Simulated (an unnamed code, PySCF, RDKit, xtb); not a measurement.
**C5H8ClFO: ranking a sample of isomers**

Which of a sample of isomers of C5H8ClFO is the most stable in the gas at 298.15 K, and what are its properties? The sample is small against all isomers, and the most stable one of this formula need not be in it.

The funnel: GFN2-xTB relaxations, single points with a density functional, relaxations at PBE0-D3(BJ)/def2-SVP, harmonic vibrations (at GFN2-xTB), and a last energy at a higher level. All values are calculated.

### Step 1. Drawing up candidates

Isomers were taken from a list of plausible structures; this is a sample, not all of them. That gives 14 candidates.

| label | SMILES | spin |
| --- | --- | --- |
| c022 | FCO[C@@H]1CC[C@@H]1Cl | singlet |
| c135 | CO/C(CF)=C(\C)Cl | singlet |
| c159 | C/C(CCl)=C(\F)CO | singlet |
| c347 | CC(C)(CF)C(=O)Cl | singlet |
| c517 | C[C@@H]1CO[C@@H](F)[C@H]1Cl | singlet |
| c518 | CCCO/C(Cl)=C/F | singlet |
| c536 | F[C@@H]1OC[C@@H]1CCCl | singlet |
| c647 | CO/C=C\C[C@H](F)Cl | singlet |
| c665 | C/C(Cl)=C/COCF | singlet |
| c774 | CC[C@H](CF)C(=O)Cl | singlet |
| c817 | CO/C=C(/C)[C@H](F)Cl | singlet |
| c866 | C/C=C(/Cl)COCF | singlet |
| c888 | F[C@@H]1OCC[C@@H]1CCl | singlet |
| c984 | COCC/C=C(/F)Cl | singlet |

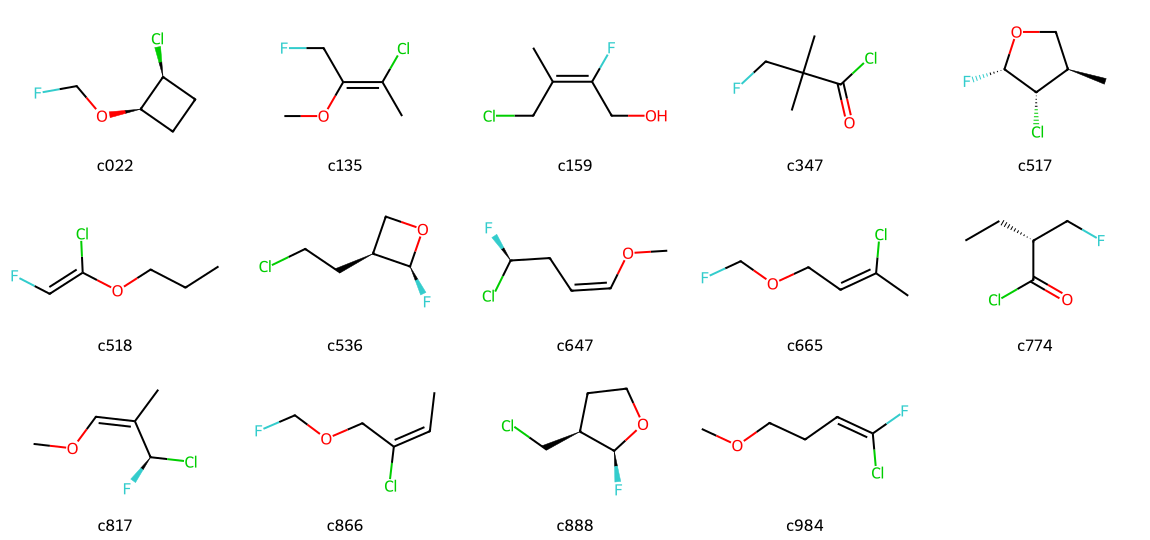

Structural formulas of the candidates.

Candidates are built by distance geometry, with a force field where one applies, in up to four conformers (letters a to d).

### Step 2. First filter: tight binding

All 49 starts are relaxed the same way. One of them, c517b (taken from a list of plausible isomers, embedded by distance geometry and MMFF94), in full:

start.xyz

```xyz
16
c517b
C      0.468415    -1.673233     0.929840
C      0.325352    -0.291079     0.351723
C     -0.371744     0.666214     1.274964
C     -1.983920    -0.198288    -0.168856
C     -0.580746    -0.282892    -0.841832
Cl    -0.314444     1.114934    -1.918676
F     -2.907098     0.525758    -0.882329
O     -1.800240     0.482521     1.110261
H      1.107478    -1.632235     1.821697
H      0.927842    -2.379379     0.261774
H     -0.507144    -2.132233     1.254661
H      1.298130     0.080873     0.108171
H     -0.128641     0.444331     2.324389
H     -0.178179     1.733942     1.137830
H     -2.427315    -1.193290     0.036633
H     -0.583610    -1.180644    -1.485360
```

The run is started by

```bash
$ xtb start.xyz --gfn 2 --opt
```

The log of the run, shortened:

```text
* xtb version 6.7.1
[...]
          :  # basis functions                  46          :
[...]
          :  # electrons                        48          :
[...]
          :  Hamiltonian                  GFN2-xTB          :
[...]
          :  net charge                          0          :
          :  unpaired electrons                  0          :
[...]
   *** convergence criteria satisfied after 12 iterations ***
[...]
   *** GEOMETRY OPTIMIZATION CONVERGED AFTER 61 ITERATIONS ***
[...]
   *** convergence criteria satisfied after 3 iterations ***
[...]
         ::                     SUMMARY                     ::
         :::::::::::::::::::::::::::::::::::::::::::::::::::::
         :: total energy             -28.149891362600 Eh    ::
         :: gradient norm              0.000575633620 Eh/a0 ::
         :: HOMO-LUMO gap              6.836131359790 eV    ::
         ::.................................................::
         :: SCC energy               -28.364517106102 Eh    ::
         :: -> isotropic ES            0.039515722821 Eh    ::
         :: -> anisotropic ES          0.000096758440 Eh    ::
         :: -> anisotropic XC         -0.000823409332 Eh    ::
         :: -> dispersion             -0.011678051602 Eh    ::
         :: repulsion energy           0.214625743501 Eh    ::
         :: add. restraining           0.000000000000 Eh    ::
         :: total charge              -0.000000000000 e     ::
         :::::::::::::::::::::::::::::::::::::::::::::::::::::
[...]
        24        2.0000           -0.4237407             -11.5306 (HOMO)
        25                         -0.1725175              -4.6944 (LUMO)
[...]
          | TOTAL ENERGY              -28.149891362600 Eh   |
          | GRADIENT NORM               0.000575633620 Eh/α |
          | HOMO-LUMO GAP               6.836131359790 eV   |
           -------------------------------------------------
[...]
```

### Step 3. The minima found

49 of the 49 relaxations converged; 3 ended on a minimum already found. 46 distinct structures remain, the lowest 22 here:

| label | start | SMILES after | spin | energy (kcal/mol) |
| --- | --- | --- | --- | --- |
| c517b | drawn | C[C@@H]1CO[C@@H](F)[C@H]1Cl | singlet | 0.0 |
| c888a | drawn | F[C@@H]1OCC[C@@H]1CCl | singlet | 0.0 |
| c888d | drawn | F[C@@H]1OCC[C@@H]1CCl | singlet | 0.3 |
| c888c | drawn | F[C@@H]1OCC[C@@H]1CCl | singlet | 3.1 |
| c347a | drawn | CC(C)(CF)C(=O)Cl | singlet | 5.0 |
| c347d | drawn | CC(C)(CF)C(=O)Cl | singlet | 5.6 |
| c347c | drawn | CC(C)(CF)C(=O)Cl | singlet | 5.7 |
| c347b | drawn | CC(C)(CF)C(=O)Cl | singlet | 6.0 |
| c774c | drawn | CC[C@H](CF)C(=O)Cl | singlet | 7.6 |
| c774d | drawn | CC[C@H](CF)C(=O)Cl | singlet | 7.6 |
| c774a | drawn | CC[C@H](CF)C(=O)Cl | singlet | 7.7 |
| c774b | drawn | CC[C@H](CF)C(=O)Cl | singlet | 7.7 |
| c022c | drawn | FCO[C@@H]1CC[C@@H]1Cl | singlet | 16.7 |
| c022a | drawn | FCO[C@@H]1CC[C@@H]1Cl | singlet | 16.8 |
| c022b | drawn | FCO[C@@H]1CC[C@@H]1Cl | singlet | 18.0 |
| c536a | drawn | F[C@@H]1OC[C@@H]1CCCl | singlet | 18.8 |
| c536b | drawn | F[C@@H]1OC[C@@H]1CCCl | singlet | 19.3 |
| c536c | drawn | F[C@@H]1OC[C@@H]1CCCl | singlet | 20.3 |
| c665d | drawn | C/C(Cl)=C/COCF | singlet | 21.5 |
| c536d | drawn | F[C@@H]1OC[C@@H]1CCCl | singlet | 21.5 |
| c665c | drawn | C/C(Cl)=C/COCF | singlet | 22.1 |
| c665a | drawn | C/C(Cl)=C/COCF | singlet | 22.6 |

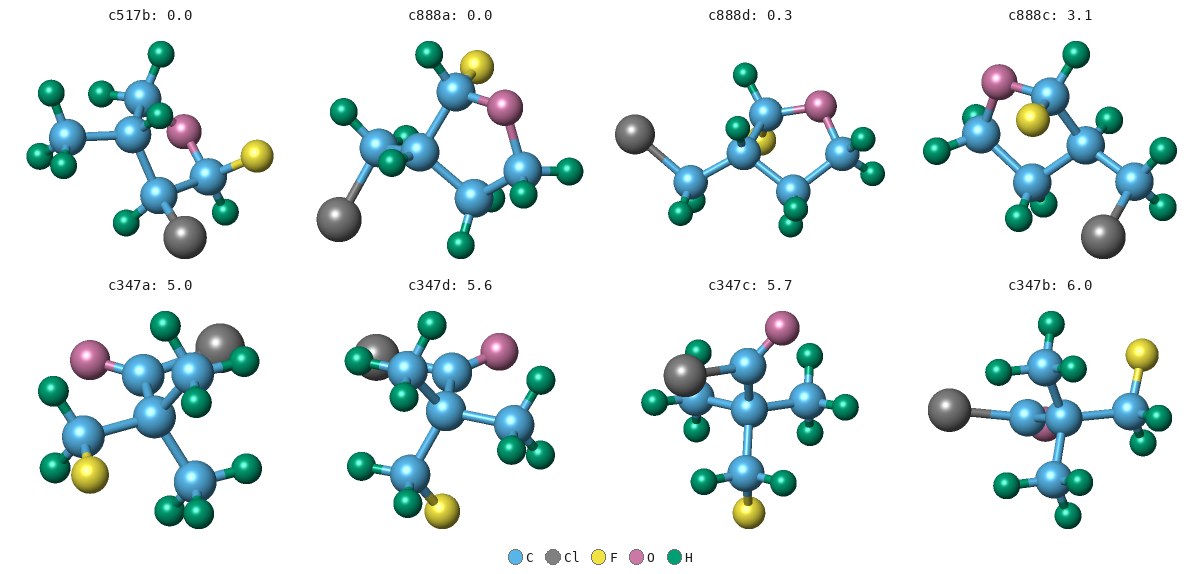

The 8 lowest minima that did not fall apart, with their GFN2-xTB energies in kcal/mol.

### Step 4. Second filter: single points

A choice of the minima (the low ones first, few conformers of a pattern, up to a cap) and the lowest that fell apart get a single point at r2SCAN-D4/def2-SVP on the tight-binding geometry, and one at HF/STO-3G for comparison. The lowest singlets are also tried as triplets at the same geometry (label ending in t). Within 30 kcal/mol but not screened, among others: c888c, c347c, c347b, c774a, c774b, c022b, c536c, c536d, c665a, c665b and 16 more. The first, c517b:

input.yaml

```yaml
crystal:
  periodic: [false, false, false]
  atoms:
    - symbol: C
      position_ang: [1.040984, -1.425754, 0.811845]
    - symbol: C
      position_ang: [0.128305, -0.284748, 0.395950]
    - symbol: C
      position_ang: [-0.753417, 0.257767, 1.536374]
    - symbol: C
      position_ang: [-2.026166, 0.338536, -0.361112]
    - symbol: C
      position_ang: [-0.926476, -0.691474, -0.638908]
    - symbol: Cl
      position_ang: [-0.339513, -0.669238, -2.305027]
    - symbol: F
      position_ang: [-1.680300, 1.548691, -0.935254]
    - symbol: O
      position_ang: [-2.069597, 0.457192, 1.000402]
    - symbol: H
      position_ang: [1.754906, -1.083145, 1.556343]
    - symbol: H
      position_ang: [1.589979, -1.792921, -0.051712]
    - symbol: H
      position_ang: [0.465214, -2.246765, 1.233311]
    - symbol: H
      position_ang: [0.725137, 0.528691, -0.026301]
    - symbol: H
      position_ang: [-0.847832, -0.458799, 2.356452]
    - symbol: H
      position_ang: [-0.380916, 1.206878, 1.929394]
    - symbol: H
      position_ang: [-3.019339, 0.092268, -0.749659]
    - symbol: H
      position_ang: [-1.316833, -1.691877, -0.437208]
basis:
  gaussian:
    orbitals: def2-SVP
hamiltonian:
  xc: r2scan
  dispersion: d4
scf:
  lower_state_search: off
```

The run is started by

```bash
$ dft run input.yaml --threads 4 --pin off --max-ram 7830MiB --events-out events.jsonl --progress --plain --runs-dir runs
```

The log of the run, shortened:

```text
Warning: RAYON_NUM_THREADS=4 ignored (pool sized by the plan → 4); use --threads N
Functional definition: r2SCAN
  name "r2SCAN"
[...]
1740 factors; their error is unknown
[...]
mean field -22584.46869384 eV, -829.9639161959 hartree, gradient 6.7e-6 eV, S^2 0.000000; 0 other end points of the search recorded, 0 dependent functions left out
reference -22584.46870365 eV, -829.9639165565 hartree; 36, 36 occupied and 120, 120 virtual orbitals, 1740 factors
Total energy: -22584.57880659 eV, -829.9679627649 hartree
Checks for a lower state left out: stability, starts, cluster_reference, orbital_swaps, neighbouring_geometries, increment
```

Wall time 2.4 s (4 threads of Arm Neoverse V1, shared host); peak memory 0.22 GiB.

Relative energies in kcal/mol, each column from its lowest structure that stays in one piece:

| label | SMILES | spin | GFN2-xTB | HF/STO-3G | r2SCAN-D4/def2-SVP |
| --- | --- | --- | --- | --- | --- |
| c347a | CC(C)(CF)C(=O)Cl | singlet | 5.0 | 24.4 | 0.0 |
| c347d | CC(C)(CF)C(=O)Cl | singlet | 5.6 | 24.1 | 0.1 |
| c774c | CC[C@H](CF)C(=O)Cl | singlet | 7.6 | 25.4 | 2.4 |
| c774d | CC[C@H](CF)C(=O)Cl | singlet | 7.6 | 25.5 | 3.8 |
| c888d | F[C@@H]1OCC[C@@H]1CCl | singlet | 0.3 | 0.0 | 6.3 |
| c888a | F[C@@H]1OCC[C@@H]1CCl | singlet | 0.0 | 0.2 | 6.4 |
| c517b | C[C@@H]1CO[C@@H](F)[C@H]1Cl | singlet | 0.0 | 0.9 | 7.1 |
| c536a | F[C@@H]1OC[C@@H]1CCCl | singlet | 18.8 | 20.3 | 26.0 |
| c536b | F[C@@H]1OC[C@@H]1CCCl | singlet | 19.3 | 21.5 | 26.4 |
| c665c | C/C(Cl)=C/COCF | singlet | 22.1 | 47.7 | 28.2 |
| c665d | C/C(Cl)=C/COCF | singlet | 21.5 | 47.5 | 28.4 |
| c866b | C/C=C(/Cl)COCF | singlet | 23.8 | 49.7 | 29.8 |
| c866c | C/C=C(/Cl)COCF | singlet | 23.6 | 48.9 | 31.4 |
| c022c | FCO[C@@H]1CC[C@@H]1Cl | singlet | 16.7 | 27.1 | 32.7 |
| c022a | FCO[C@@H]1CC[C@@H]1Cl | singlet | 16.8 | 27.2 | 33.0 |
| c135a | CO/C(CF)=C(\C)Cl | singlet | 24.8 | 49.9 | 35.2 |
| c347at | CC(C)(CF)C(=O)Cl | triplet | – | – | 103.5 |
| c774ct | CC[C@H](CF)C(=O)Cl | triplet | – | – | 106.5 |

Measured from c347a, GFN2-xTB misplaces c022a by 21 kcal/mol against r2SCAN-D4/def2-SVP, so minima dropped on its energies alone could hide the lowest isomer.

### Step 5. Relaxing the best candidates

4 candidates are relaxed at PBE0-D3(BJ)/def2-SVP (chosen among the lowest in one piece, one conformer a pattern). The first, c347a:

input.yaml

```yaml
crystal:
  periodic: [false, false, false]
  atoms:
    - symbol: C
      position_ang: [-1.641428, 0.153138, -1.988981]
    - symbol: C
      position_ang: [-1.119538, -0.947256, -1.057234]
    - symbol: C
      position_ang: [-2.092626, -1.175901, 0.105363]
    - symbol: C
      position_ang: [0.262374, -0.552423, -0.509159]
    - symbol: C
      position_ang: [-0.940856, -2.227921, -1.831703]
    - symbol: Cl
      position_ang: [-2.441961, -2.827228, -2.535471]
    - symbol: F
      position_ang: [0.168908, 0.611171, 0.206789]
    - symbol: O
      position_ang: [0.064363, -2.834512, -2.001435]
    - symbol: H
      position_ang: [-1.674466, 1.092977, -1.443537]
    - symbol: H
      position_ang: [-0.984734, 0.271986, -2.848223]
    - symbol: H
      position_ang: [-2.640617, -0.086159, -2.340641]
    - symbol: H
      position_ang: [-3.086368, -1.405964, -0.267299]
    - symbol: H
      position_ang: [-2.142086, -0.272749, 0.708545]
    - symbol: H
      position_ang: [-1.753612, -1.996468, 0.734100]
    - symbol: H
      position_ang: [0.974992, -0.376022, -1.320065]
    - symbol: H
      position_ang: [0.653309, -1.317329, 0.167957]
basis:
  gaussian:
    orbitals: def2-SVP
hamiltonian:
  xc: {name: PBE0}
  dispersion: d3bj
scf:
  lower_state_search: off
relax:
  f_tol: 0.006
```

The run is started by

```bash
$ dft run input.yaml --threads 4 --pin off --max-ram 7830MiB --events-out events.jsonl --progress --plain --runs-dir runs
```

The log of the run, shortened:

```text
Warning: RAYON_NUM_THREADS=4 ignored (pool sized by the plan → 4); use --threads N
[...]
Functional definition: PBE0
  name "PBE0"
[...]
1733 factors; integrals over basis functions are off by at most 2.5e-4 eV
[...]
mean field -22575.76579181 eV, -829.6440904452 hartree, gradient 4.7e-6 eV, S^2 0.000000; 0 other end points of the search recorded, 0 dependent functions left out
[...]
Atom 12 at    -2.136571    -0.253319     0.713297 Å, force     0.000493     0.000388     0.000175 eV/Å
Atom 13 at    -1.757054    -1.993529     0.756439 Å, force     0.000674     0.000001     0.000381 eV/Å
Atom 14 at     0.972295    -0.403151    -1.337716 Å, force    -0.000109    -0.000240    -0.001272 eV/Å
Atom 15 at     0.652387    -1.345121     0.147617 Å, force    -0.000267    -0.001135     0.000225 eV/Å
Dipole moment:    -0.164938     0.205353     0.094773 e Å
Checks for a lower state left out: stability, starts, cluster_reference, orbital_swaps, neighbouring_geometries, increment
```

It took 18 s on 4 threads of Arm Neoverse V1, shared host; peak memory 0.45 GiB.

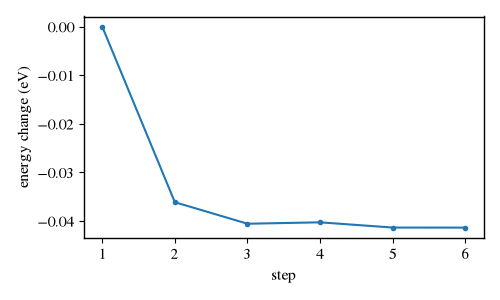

Energy along the run, all evaluated steps.

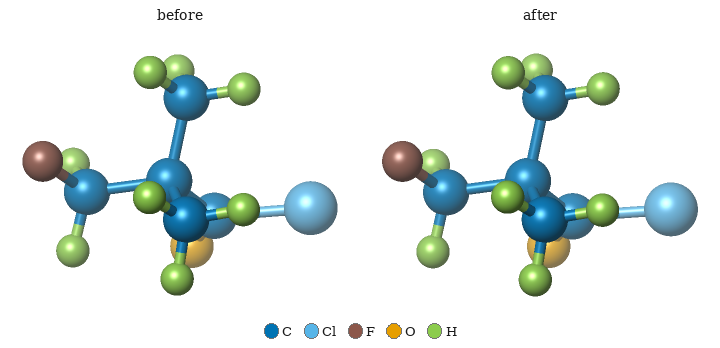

Before and after, at one scale.

After the run. Bond lengths: C1–C2 1.532 Å, C2–C3 1.532 Å, C2–C4 1.532 Å, C2–C5 1.517 Å, C5–Cl6 1.793 Å, C4–F7 1.372 Å, C5–O8 1.184 Å, C1–H9 1.099 Å, C1–H10 1.101 Å, C1–H11 1.098 Å, C3–H12 1.098 Å, C3–H13 1.099 Å, C3–H14 1.101 Å, C4–H15 1.102 Å, C4–H16 1.102 Å. Some angles: C1–C2–C3 110.6°, C1–C2–C4 109.9°, C1–C2–C5 110.1°, C3–C2–C4 109.9°, C3–C2–C5 110.1°, C4–C2–C5 106.3°, C2–C4–F7 109.2°, C2–C5–Cl6 113.6°, C2–C5–O8 126.5°, Cl6–C5–O8 119.9°.

### Step 6. After refinement

| label | spin | r2SCAN-D4/def2-SVP (kcal/mol) | PBE0-D3(BJ)/def2-SVP, relaxed (kcal/mol) | time |
| --- | --- | --- | --- | --- |
| c347a | singlet | 0.0 | 0.0 | 18 s |
| c774c | singlet | 2.4 | 1.7 | 34 s |
| c888d | singlet | 6.3 | 2.9 | 29 s |
| c517b | singlet | 7.1 | 3.4 | 27 s |

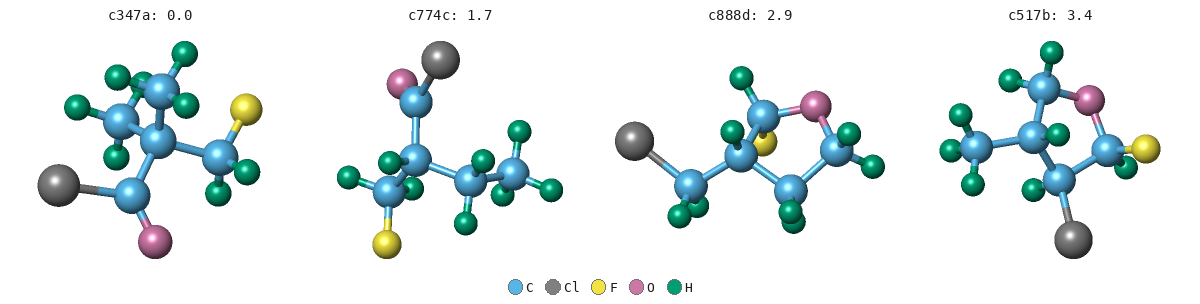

The relaxed structures, with energies at PBE0-D3(BJ)/def2-SVP in kcal/mol.

### Step 7. Vibrations and thermal terms

The lowest few in one piece go on as finalists. In this search the thermal terms come from GFN2-xTB at its own nearest minimum. The first, c347a:

start.xyz

```xyz
16
c347a
C     -1.641367     0.157915    -1.984820
C     -1.121052    -0.942499    -1.054768
C     -2.092024    -1.169506     0.108104
C      0.258455    -0.556112    -0.512661
C     -0.928078    -2.231205    -1.830703
Cl    -2.439278    -2.864695    -2.557872
F      0.152030     0.609005     0.203309
O      0.090905    -2.815643    -1.982030
H     -1.675231     1.103750    -1.426351
H     -0.980132     0.295613    -2.853935
H     -2.650020    -0.078373    -2.348796
H     -3.099611    -1.403792    -0.260106
H     -2.136571    -0.253319     0.713297
H     -1.757054    -1.993529     0.756439
H      0.972295    -0.403151    -1.337716
H      0.652387    -1.345121     0.147617
```

The run is started by

```bash
$ xtb start.xyz --gfn 2 --ohess tight
```

The log of the run, shortened:

```text
[...]
         ::                     SUMMARY                     ::
         :::::::::::::::::::::::::::::::::::::::::::::::::::::
         :: total energy             -28.141975633769 Eh    ::
         :: gradient norm              0.000509924761 Eh/a0 ::
         :: HOMO-LUMO gap              4.082906493173 eV    ::
         ::.................................................::
         :: SCC energy               -28.389452399285 Eh    ::
         :: -> isotropic ES            0.038999530043 Eh    ::
         :: -> anisotropic ES          0.000012828352 Eh    ::
         :: -> anisotropic XC          0.001518307708 Eh    ::
         :: -> dispersion             -0.012048222959 Eh    ::
         :: repulsion energy           0.247476765517 Eh    ::
         :: add. restraining           0.000000000000 Eh    ::
         :: total charge              -0.000000000000 e     ::
         :::::::::::::::::::::::::::::::::::::::::::::::::::::
[...]
          | TOTAL ENERGY              -28.141975633816 Eh   |
          | TOTAL ENTHALPY            -28.009425850661 Eh   |
          | TOTAL FREE ENERGY         -28.054441340469 Eh   |
          | GRADIENT NORM               0.000509529602 Eh/α |
[...]
```

### Step 8. Thermal terms of the finalists

As xtb prints them, at 298.15 K, with its own treatment of low modes:

| label | SMILES | spin | lowest mode (cm⁻¹) | zero-point (kcal/mol) | G − E (kcal/mol) |
| --- | --- | --- | --- | --- | --- |
| c347a | CC(C)(CF)C(=O)Cl | singlet | 42 | 76.6 | 54.9 |
| c774c | CC[C@H](CF)C(=O)Cl | singlet | 44 | 77.0 | 54.9 |
| c888d | F[C@@H]1OCC[C@@H]1CCl | singlet | 60 | 78.2 | 57.0 |
| c517b | C[C@@H]1CO[C@@H](F)[C@H]1Cl | singlet | 60 | 78.0 | 57.0 |

### Step 9. Energies at the top level

Each finalist gets a single point at CCSD(T)/def2-SVP + MP2/def2-TZVPP - MP2/def2-SVP.

c347a, CCSD(T)/def2-SVP:

input.yaml

```yaml
crystal:
  periodic: [false, false, false]
  atoms:
    - symbol: C
      position_ang: [-1.641367, 0.157915, -1.984820]
    - symbol: C
      position_ang: [-1.121052, -0.942499, -1.054768]
    - symbol: C
      position_ang: [-2.092024, -1.169506, 0.108104]
    - symbol: C
      position_ang: [0.258455, -0.556112, -0.512661]
    - symbol: C
      position_ang: [-0.928078, -2.231205, -1.830703]
    - symbol: Cl
      position_ang: [-2.439278, -2.864695, -2.557872]
    - symbol: F
      position_ang: [0.152030, 0.609005, 0.203309]
    - symbol: O
      position_ang: [0.090905, -2.815643, -1.982030]
    - symbol: H
      position_ang: [-1.675231, 1.103750, -1.426351]
    - symbol: H
      position_ang: [-0.980132, 0.295613, -2.853935]
    - symbol: H
      position_ang: [-2.650020, -0.078373, -2.348796]
    - symbol: H
      position_ang: [-3.099611, -1.403792, -0.260106]
    - symbol: H
      position_ang: [-2.136571, -0.253319, 0.713297]
    - symbol: H
      position_ang: [-1.757054, -1.993529, 0.756439]
    - symbol: H
      position_ang: [0.972295, -0.403151, -1.337716]
    - symbol: H
      position_ang: [0.652387, -1.345121, 0.147617]
basis:
  gaussian:
    orbitals: def2-SVP
correlation:
  method: ccsd_t
  frozen_orbitals: {Cl: 5, H: 0, O: 1, C: 1, F: 1}
```

The run is started by

```bash
$ dft run input.yaml --threads 4 --pin off --max-ram 7830MiB --events-out events.jsonl --progress --plain --runs-dir runs
```

The log of the run, shortened:

```text
Warning: RAYON_NUM_THREADS=4 ignored (pool sized by the plan → 4); use --threads N
Functional definition: HF
  name "HF"
[...]
1565 factors; integrals over basis functions are off by at most 1.3e-3 eV
[...]
mean field -22514.01433674 eV, -827.3747663280 hartree, gradient 2.0e-6 eV, S^2 0.000000; 0 other end points of the search recorded, 0 dependent functions left out
12 core orbitals not correlated: weight in the atoms' cores, before any rotation towards them, 1.000 or more for the frozen orbitals, at most 0.000 for the correlated occupied ones
reference -22514.01433674 eV, -827.3747663280 hartree; 24, 24 occupied and 120, 120 virtual orbitals, 1565 factors
second order -32.66427003 eV of doubles, -0.00000000 eV of singles
cycle   1  -33.35870161 eV  change   -6.9e-1 eV  update   1.4e-1
[...]
cycle   9  -34.39448695 eV  change   -1.7e-5 eV  update   4.9e-5
perturbative correction -1.05394660 eV, -0.0387318231 hartree
Total energy: -22549.46277029 eV, -828.6774722332 hartree
```

It took 58 s on 4 threads of Arm Neoverse V1, shared host; peak memory 1.7 GiB.

(Continued in part 2 of 2.)
